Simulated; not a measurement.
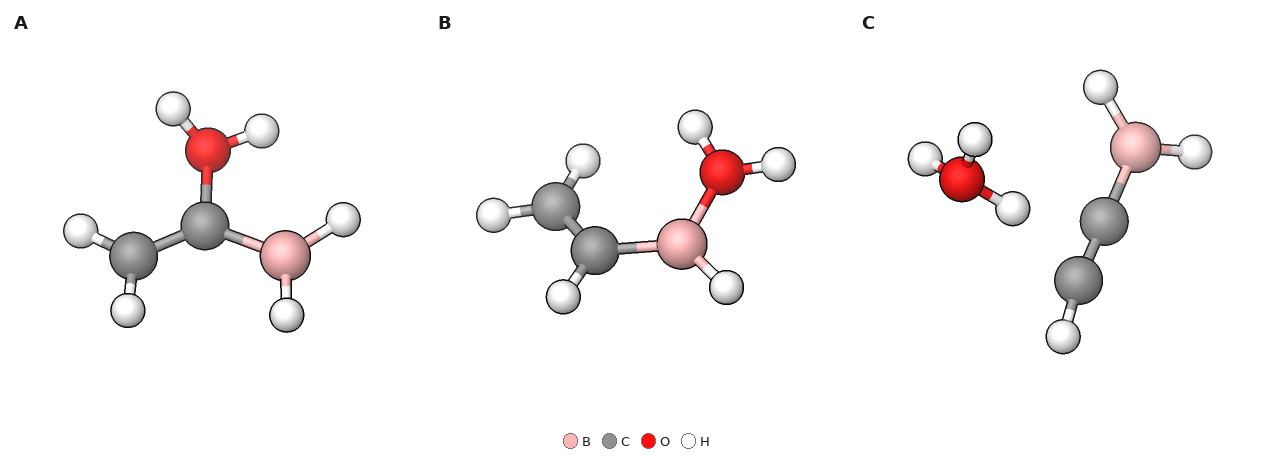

3 stationary structures of one formula. Charge +1, singlet. Geometries: PBE0-D4/def2-TZVP. Electronic energies: RHF-CCSD(T) (frozen core)/def2-TZVPP, without zero-point energy. No frequency run is at hand to confirm each as a minimum. Each is one conformer, not always the lowest.

### Which structure is the most stable?

B is lowest; A lies 181.5 kJ/mol above it, C lies 242.2 kJ/mol above it.

Time and hardware: 3 timed runs behind this (CCSD(T)/def2-TZVPP; inputs of 10 atoms) needed 51 to 53 s of wall time each, on 2 threads of AMD EPYC 7B13. The hosts were shared, so the times are rough. The program was a development build.
